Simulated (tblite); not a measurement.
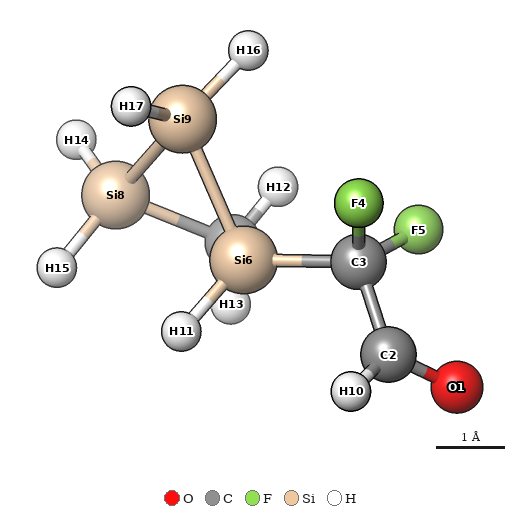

The structure as given in the input (ball-and-stick view, seen at a tilt; atoms are numbered from 1 in the order of the input). Bond lengths as drawn: C–C 1.51 Å, C–F 1.37 to 1.38 Å, C–H 1.09 to 1.10 Å, C–O 1.23 Å, C–Si 1.83 to 1.90 Å, H–Si 1.44 to 1.48 Å and Si–Si 2.22 to 2.26 Å.

## C₃H₈F₂OSi₃: geometry relaxation (part 1 of 3)

- system: C₃H₈F₂OSi₃, SMILES O=CC(F)(F)[Si@@H]1C[SiH2][SiH2]1
- method: GFN2-xTB geometry optimisation, gas phase (tblite 0.8.0)

It belongs to a series of runs on one base structure; here: H on C replaced by CHO.

Input file:
```
{"job": {"kind": "relax", "xc": "GFN2-xTB", "basis": "xTB"}, "charge": 0, "multiplicity": 1}
O     -3.528500     0.091400    -1.184700
C     -2.919100     0.330000    -0.148500
C     -1.737800    -0.546300     0.188100
F     -1.983000    -1.169400     1.400000
F     -1.589200    -1.514300    -0.771500
Si    -0.164400     0.369800     0.366300
C      1.129700     0.124000    -0.961700
Si     2.385200     0.599700     0.379200
Si     1.258000    -0.761600     1.717300
H     -3.235200     1.148100     0.516300
H     -0.266800     1.789400     0.723600
H      1.216800    -0.947600    -1.190600
H      1.091200     0.836300    -1.792200
H      3.756300     0.206100     0.085900
H      2.182100     2.007900     0.791500
H      1.254500    -2.169400     1.395300
H      1.143300    -0.381900     3.125300
```

The first line tells a small driver script what to run in tblite; the rest is the geometry in Å.

Run on 1 CPU thread, shared host.

Command:
```bash
OMP_NUM_THREADS=1 python <driver script> task.json out
```

What the program printed:
```
step      E/eV     max force
  0    -791.28278    2.607
  1    -791.50776    3.127
  2    -791.67369    1.331
  3    -791.82214    1.300
  4    -792.03453    0.631
  5    -792.07629    0.454
  6    -792.15744    0.877
  7    -792.21988    0.946
  8    -792.29842    0.867
  9    -792.35503    0.637
 10    -792.39084    0.348
 11    -792.41526    0.430
 12    -792.43693    0.408
 13    -792.45266    0.324
 14    -792.46745    0.322
 15    -792.48318    0.334
 16    -792.49786    0.342
 17    -792.51035    0.267
 18    -792.52161    0.245
 19    -792.53307    0.318
 20    -792.54632    0.385
 21    -792.56093    0.335
 22    -792.57475    0.396
 23    -792.58724    0.317
 24    -792.59861    0.267
 25    -792.60870    0.230
 26    -792.61836    0.216
 27    -792.62673    0.266
 28    -792.63236    0.359
 29    -792.63999    0.400
 30    -792.64650    0.322
 31    -792.65681    0.218
 32    -792.66299    0.221
 33    -792.67338    0.222
 34    -792.68166    0.217
 35    -792.69012    0.189
 36    -792.69653    0.573
 37    -792.70311    0.371
 38    -792.71038    0.211
 39    -792.71937    0.173
 40    -792.72370    0.164
 41    -792.73151    0.202
 42    -792.73743    0.192
 43    -792.74516    0.226
 44    -792.75260    0.207
 45    -792.75915    0.195
 46    -792.76432    0.188
 47    -792.76972    0.199
 48    -792.77575    0.226
 49    -792.78112    0.203
 50    -792.78525    0.133
 51    -792.78855    0.128
 52    -792.79199    0.154
 53    -792.79877    0.251
 54    -792.80670    0.249
 55    -792.81374    0.196
 56    -792.81877    0.173
 57    -792.82257    0.161
 58    -792.82492    0.253
 59    -792.82862    0.187
 60    -792.83164    0.114
 61    -792.83345    0.092
 62    -792.83542    0.109
 63    -792.83743    0.111
 64    -792.83932    0.121
 65    -792.84127    0.112
 66    -792.84356    0.152
 67    -792.84599    0.128
 68    -792.84772    0.089
 69    -792.84920    0.096
 70    -792.85078    0.111
 71    -792.85297    0.107
 72    -792.85594    0.128
 73    -792.85995    0.158
 74    -792.86503    0.186
 75    -792.87085    0.256
 76    -792.87406    0.313
 77    -792.88337    0.246
 78    -792.88921    0.183
 79    -792.89534    0.252
 80    -792.89989    0.325
 81    -792.90353    0.268
 82    -792.90590    0.173
 83    -792.90798    0.154
 84    -792.91077    0.171
 85    -792.91464    0.169
 86    -792.91850    0.167
 87    -792.92150    0.178
 88    -792.92393    0.131
 89    -792.92632    0.161
 90    -792.92895    0.127
 91    -792.93111    0.122
 92    -792.93325    0.106
 93    -792.93477    0.107
 94    -792.93609    0.095
 95    -792.93766    0.105
 96    -792.93930    0.160
 97    -792.94095    0.165
 98    -792.94246    0.086
 99    -792.94379    0.093
100    -792.94476    0.121
101    -792.94566    0.149
102    -792.94643    0.110
103    -792.94739    0.057
104    -792.94796    0.093
105    -792.94856    0.115
106    -792.94906    0.068
107    -792.94950    0.061
108    -792.94983    0.042
109    -792.95009    0.038
110    -792.95035    0.041
111    -792.95061    0.048
112    -792.95082    0.043
113    -792.95098    0.034
114    -792.95113    0.034
115    -792.95130    0.037
116    -792.95152    0.036
117    -792.95181    0.046
118    -792.95212    0.045
119    -792.95241    0.036
120    -792.95262    0.025
121    -792.95279    0.024
122    -792.95294    0.025
123    -792.95311    0.035
124    -792.95336    0.044
125    -792.95377    0.048
126    -792.95431    0.049
127    -792.95478    0.047
128    -792.95506    0.038
129    -792.95522    0.029
130    -792.95535    0.028
131    -792.95553    0.037
132    -792.95576    0.042
133    -792.95601    0.040
134    -792.95627    0.040
135    -792.95654    0.032
136    -792.95675    0.039
137    -792.95690    0.034
138    -792.95704    0.031
139    -792.95725    0.030
140    -792.95759    0.056
141    -792.95802    0.063
142    -792.95834    0.057
143    -792.95850    0.043
144    -792.95861    0.020
145    -792.95869    0.018
146    -792.95880    0.018
147    -792.95888    0.021
148    -792.95900    0.029
149    -792.95913    0.035
150    -792.95928    0.026
151    -792.95940    0.026
152    -792.95949    0.030
153    -792.95957    0.026
154    -792.95966    0.029
155    -792.95977    0.024
156    -792.95989    0.035
157    -792.96001    0.033
158    -792.96010    0.023
159    -792.96015    0.018
160    -792.96019    0.018
161    -792.96021    0.016
162    -792.96024    0.015
163    -792.96027    0.011
164    -792.96030    0.010
165    -792.96032    0.016
166    -792.96034    0.014
167    -792.96036    0.012
168    -792.96037    0.006
```

Trajectory as extended XYZ (Å, eV, eV/Å), 29 of the 169 frames kept, from step=0 to step=168:
```
17
Properties=species:S:1:pos:R:3:forces:R:3 step=0 energy=-791.28278
O    -3.5285    0.0914   -1.1847    0.6430   0.9060   1.2250
C    -2.9191    0.3300   -0.1485   -0.9460  -1.4030  -1.9830
C    -1.7378   -0.5463    0.1881   -2.2990  -0.2140  -0.0680
F    -1.9830   -1.1694    1.4000    0.0340  -0.1430  -0.3550
F    -1.5892   -1.5143   -0.7715   -0.1900   0.1600   0.6660
Si   -0.1644    0.3698    0.3663    0.2350   0.9630   0.3130
C     1.1297    0.1240   -0.9617    0.0350   0.8150  -0.2970
Si    2.3852    0.5997    0.3792    2.2590   0.6940  -0.5480
Si    1.2580   -0.7616    1.7173   -0.4490  -0.6850   2.0820
H    -3.2352    1.1481    0.5163    0.4450  -0.2230   0.1560
H    -0.2668    1.7894    0.7236   -0.5300   0.0010  -0.2090
H     1.2168   -0.9476   -1.1906    0.0190   0.6850  -0.5580
H     1.0912    0.8363   -1.7922    0.0350  -0.8250  -0.1990
H     3.7563    0.2061    0.0859    0.2080   0.2900  -0.2160
H     2.1821    2.0079    0.7915    0.3240  -0.3000  -0.2860
H     1.2545   -2.1694    1.3953    0.0890  -0.3620   0.2070
H     1.1433   -0.3819    3.1253    0.0900  -0.3590   0.0720
17
Properties=species:S:1:pos:R:3:forces:R:3 step=6 energy=-792.15744
O    -3.5938    0.2197   -1.2716   -0.1140   0.0750  -0.1980
C    -3.0334    0.2643   -0.2172    0.6860   0.1080   0.5360
C    -1.8682   -0.5709    0.1894   -0.1730  -0.1370  -0.1240
F    -2.0356   -1.2101    1.4050   -0.2750   0.2350  -0.2040
F    -1.6272   -1.5658   -0.7006   -0.0130  -0.2970  -0.0780
Si   -0.1990    0.4018    0.4127    0.0340   0.1110  -0.1770
C     1.1570    0.2275   -0.9308   -0.0950  -0.0530   0.0800
Si    2.5454    0.5564    0.3803    0.2490   0.0640  -0.2020
Si    1.2511   -0.7608    1.8174    0.0010   0.0790   0.2970
H    -3.1726    1.0717    0.5338   -0.3420  -0.1010  -0.0170
H    -0.4098    1.8391    0.6815   -0.3150  -0.1980  -0.1340
H     1.2235   -0.8041   -1.2677   -0.0120  -0.2460   0.1460
H     1.0950    0.7702   -1.8680    0.0430   0.4810   0.2060
H     3.9358    0.2533   -0.0047   -0.2090   0.1840  -0.0630
H     2.2951    1.9822    0.7311    0.4240  -0.2910  -0.0950
H     1.2722   -2.2057    1.4837    0.0200   0.2710   0.3220
H     1.1575   -0.4567    3.2653    0.0920  -0.2840  -0.2950
17
Properties=species:S:1:pos:R:3:forces:R:3 step=12 energy=-792.43693
O    -3.5757    0.3281   -1.2986    0.1630   0.0520  -0.0790
C    -3.0151    0.2742   -0.2386   -0.1280  -0.0410  -0.3020
C    -1.8959   -0.6165    0.1417    0.1300   0.0000   0.0350
F    -2.1663   -1.1705    1.3691    0.0310  -0.0290   0.2290
F    -1.6767   -1.6816   -0.6766   -0.0910   0.1400  -0.0690
Si   -0.2238    0.3967    0.3958   -0.0280  -0.0780   0.0620
C     1.1704    0.2523   -0.9079   -0.1400  -0.0500  -0.0500
Si    2.6278    0.5047    0.3312   -0.1030  -0.1850   0.2050
Si    1.2597   -0.6870    1.8579    0.1140  -0.0310  -0.0760
H    -3.2401    0.9851    0.5777   -0.0280  -0.0600   0.1480
H    -0.6252    1.8006    0.6017   -0.0840  -0.1170  -0.0770
H     1.2100   -0.7789   -1.2656   -0.0390   0.0680  -0.1490
H     1.1180    0.8927   -1.7869    0.0510  -0.0060   0.1460
H     4.0063    0.3214   -0.1068    0.0300  -0.1940  -0.1700
H     2.5289    1.9126    0.6767    0.0800   0.3840   0.1110
H     1.2903   -2.1427    1.6555    0.0020  -0.0290  -0.0410
H     1.2005   -0.5793    3.3133    0.0390   0.1760   0.0770
17
Properties=species:S:1:pos:R:3:forces:R:3 step=18 energy=-792.52161
O    -3.4914    0.3857   -1.3558    0.1870   0.0890   0.1020
C    -3.0086    0.2726   -0.2621   -0.1400  -0.0440  -0.0670
C    -1.9103   -0.6288    0.1459    0.0550  -0.0190  -0.0350
F    -2.1912   -1.1503    1.3926   -0.0140  -0.1550  -0.0900
F    -1.7241   -1.6818   -0.6904    0.0170  -0.1100   0.1240
Si   -0.2353    0.3596    0.4174    0.0240  -0.0220   0.0290
C     1.1570    0.2443   -0.8810    0.2070   0.1280   0.0320
Si    2.6426    0.5102    0.3620   -0.0940  -0.0120  -0.1810
Si    1.2918   -0.6811    1.8845   -0.0560   0.0480  -0.0820
H    -3.2953    0.9041    0.6018   -0.1380   0.0620  -0.0380
H    -0.7343    1.7363    0.5420    0.0400   0.0510   0.0370
H     1.1852   -0.7535   -1.3328    0.0700   0.1940   0.0690
H     1.1381    0.9570   -1.7008   -0.0940  -0.0090   0.0100
H     3.9774    0.2507   -0.2009   -0.1320  -0.1130   0.0180
H     2.6519    1.9565    0.6892    0.0000  -0.1900  -0.0310
H     1.3002   -2.1381    1.6931    0.0340  -0.0340  -0.0110
H     1.2393   -0.5312    3.3349    0.0340   0.1340   0.1160
17
Properties=species:S:1:pos:R:3:forces:R:3 step=24 energy=-792.59861
O    -3.3150    0.5106   -1.4117    0.0360  -0.0100  -0.0520
C    -3.0135    0.2611   -0.2782    0.1750  -0.0490   0.1210
C    -1.9297   -0.6724    0.1536   -0.2000  -0.0360   0.0790
F    -2.2346   -1.2158    1.3836   -0.0510   0.0580   0.0400
F    -1.7576   -1.7489   -0.6585    0.0680   0.1250  -0.0830
Si   -0.2484    0.3319    0.4437   -0.1290  -0.0340  -0.0010
C     1.1558    0.3176   -0.8496   -0.1130   0.0160  -0.0300
Si    2.6484    0.4799    0.3516    0.0920   0.1010   0.0510
Si    1.3114   -0.6602    1.9206   -0.0770   0.0450   0.0080
H    -3.4498    0.8164    0.5865    0.1100  -0.2190  -0.1070
H    -0.8237    1.6839    0.5032    0.0850   0.1020   0.1360
H     1.2161   -0.6337   -1.3709   -0.0380  -0.1260  -0.0430
H     1.1033    1.0690   -1.6253   -0.0680   0.1760  -0.0720
H     3.8904    0.0851   -0.3108    0.0890  -0.0880   0.0320
H     2.7994    1.9108    0.6847    0.0100  -0.1250  -0.0150
H     1.3330   -2.1246    1.7451    0.0050   0.0780   0.1180
H     1.3076   -0.3987    3.3719    0.0060  -0.0170  -0.1800
17
Properties=species:S:1:pos:R:3:forces:R:3 step=30 energy=-792.64650
O    -3.1899    0.5581   -1.4347    0.0860  -0.0630   0.3040
C    -2.9886    0.2419   -0.2892   -0.1290   0.0030  -0.2710
C    -1.9545   -0.7054    0.1751    0.1390   0.0600  -0.0640
F    -2.2809   -1.2511    1.3944   -0.0210  -0.0080  -0.1080
F    -1.7409   -1.7515   -0.6645    0.0530  -0.0550   0.0540
Si   -0.2824    0.3228    0.4462    0.0930   0.1430  -0.0160
C     1.1285    0.3638   -0.8547   -0.1300  -0.0460  -0.0030
Si    2.6481    0.4601    0.3309    0.0040  -0.0540  -0.0070
Si    1.2908   -0.6299    1.9075    0.0620  -0.0440   0.0320
H    -3.5044    0.7233    0.5652   -0.0050   0.0130  -0.0220
H    -0.8155    1.6941    0.5532    0.0140  -0.0410   0.1180
H     1.2124   -0.5826   -1.3927   -0.1570   0.1090  -0.1100
H     1.0515    1.1552   -1.5970    0.0000  -0.0990   0.0060
H     3.8583   -0.0356   -0.3338   -0.0100   0.0040   0.0600
H     2.8693    1.8636    0.6837    0.0750   0.0640  -0.0220
H     1.3504   -2.0946    1.8111   -0.0340  -0.0150   0.0720
H     1.3407   -0.3203    3.3390   -0.0400   0.0290  -0.0230
17
Properties=species:S:1:pos:R:3:forces:R:3 step=36 energy=-792.69653
O    -3.0197    0.6302   -1.4385   -0.1110   0.1930  -0.5280
C    -2.9580    0.2030   -0.3225    0.0500  -0.0330   0.1400
C    -1.9317   -0.7316    0.1701    0.0730  -0.0340   0.0550
F    -2.3387   -1.2958    1.3476    0.0870  -0.0500   0.2510
F    -1.6618   -1.7856   -0.6451    0.1190   0.0830  -0.1080
Si   -0.2948    0.3469    0.4866    0.0240  -0.0750   0.0140
C     1.0649    0.4176   -0.8677    0.0960   0.0680   0.0580
Si    2.6414    0.4243    0.2921   -0.1170  -0.1380  -0.2100
Si    1.3037   -0.6117    1.9092   -0.0110   0.0350  -0.0460
H    -3.5938    0.5849    0.4978   -0.0370  -0.0020   0.0610
H    -0.8235    1.7050    0.7070   -0.0490  -0.0880   0.0350
H     1.0856   -0.4718   -1.5025   -0.0590   0.0300   0.1200
H     0.9782    1.2561   -1.5584    0.0340  -0.0040   0.1090
H     3.8078   -0.2027   -0.3399   -0.0390   0.0400  -0.0260
H     3.0240    1.7971    0.6433   -0.0210  -0.0010  -0.0860
H     1.3482   -2.0720    1.9603   -0.0260  -0.0940   0.0120
H     1.3613   -0.1820    3.3002   -0.0130   0.0700   0.1480
17
Properties=species:S:1:pos:R:3:forces:R:3 step=42 energy=-792.73743
O    -2.9314    0.6856   -1.4701    0.0360  -0.1760   0.0670
C    -2.9303    0.1838   -0.3763    0.0200   0.0340   0.0660
C    -1.9006   -0.7330    0.1669    0.0000   0.0400  -0.1080
F    -2.3231   -1.3163    1.3378    0.0140   0.0580  -0.1470
F    -1.5524   -1.7641   -0.6513    0.0120   0.0060  -0.0110
Si   -0.2925    0.3472    0.5373   -0.0660  -0.0150   0.1500
C     1.0111    0.4627   -0.8580    0.1350   0.0220   0.0790
Si    2.6194    0.3726    0.2284    0.0650  -0.0620   0.1300
Si    1.3261   -0.6062    1.9344   -0.0340  -0.0020  -0.0240
H    -3.6462    0.4833    0.4152   -0.0170   0.0220  -0.0250
H    -0.8577    1.6642    0.8414   -0.0750   0.0890   0.0220
H     0.9544   -0.3878   -1.5362    0.0170  -0.0390   0.0140
H     0.9457    1.3440   -1.4898   -0.0430   0.0460   0.0290
H     3.7648   -0.3082   -0.3713   -0.0020  -0.0650  -0.1600
H     3.1142    1.7199    0.5546   -0.1040  -0.0210  -0.0720
H     1.3275   -2.0698    2.0786    0.0070   0.0930   0.0120
H     1.3639   -0.0658    3.2980    0.0350  -0.0310  -0.0230
```

The GFN2-xTB geometry optimisation behind this (17 atoms in its input) took 2.9 s of wall time on one thread of Arm Neoverse N1, with a peak memory of 0.18 GiB. The machine was shared with other jobs, which can slow a run.
